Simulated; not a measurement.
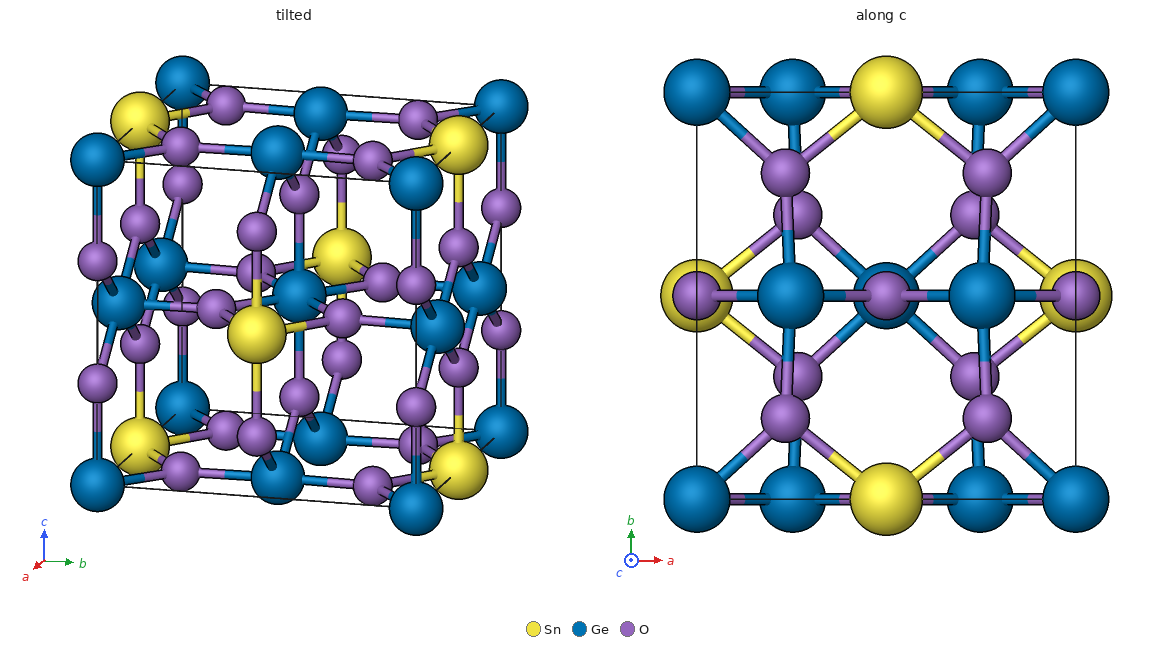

This ball-and-stick model is shown slightly off an axis and along the c axis. The parallelepiped is the conventional unit cell.

SnGe3O8, space group Immm (No. 71), a = 5.986 Å, b = 6.429 Å, c = 6.530 Å, α = 90.00°, β = 90.00°, γ = 90.00°. Its origin is a structure type filled with these elements by a generator (whether the compound takes this form wasn't checked). Earlier steps of the study, as a rule a relaxation of our own, may have changed the cell and positions, so they can lie some per cent off the listed ones. An electronic-structure calculation with the program was run on it.

This one geometry was computed with an electronic-structure code (DFT, plane waves, PAW) at three levels of theory: LDA, r2SCAN and PBE.

Which level gives the highest pressure at this volume, and what does that say about its equilibrium volume?

Highest: PBE (0.0 GPa), which points to the largest equilibrium volume. Lowest, with the smallest volume: LDA (-12.8 GPa). Levels within 0.5 GPa of each other can't be told apart.

How does the band gap change with the level of theory?

LDA: a gap of 0.79 eV, direct; PBE: a gap of 0.91 eV, direct; r2SCAN: a gap of 1.55 eV, direct.

Collect the results in a table.

| level | cutoff (eV) | k-mesh of the run's cell | gap (eV) | pressure (GPa) |
| --- | --- | --- | --- | --- |
| LDA | 420 | 6×6×6 | 0.79 | -12.8 |
| r2SCAN | 500 | 6×6×6 | 1.55 | -9.7 |
| PBE | 420 | 6×6×6 | 0.91 | 0.0 |

Gaps are taken on the k-mesh, the band path or extra points of each run.

Wall time of the runs with 12 atoms in the input: LDA single point, 14 s; PBE single point, 14 s; r2SCAN single point, 21 s. They ran on 4 threads of AMD EPYC 9R45 (Zen 5). Launch command: `dft run input.yaml --threads 4 --pin off --max-ram 8192MiB --backend cpu --events-out ev --progress --plain --runs-dir out`. This isn't a like-for-like benchmark. The hosts were shared, and the program was a development build.
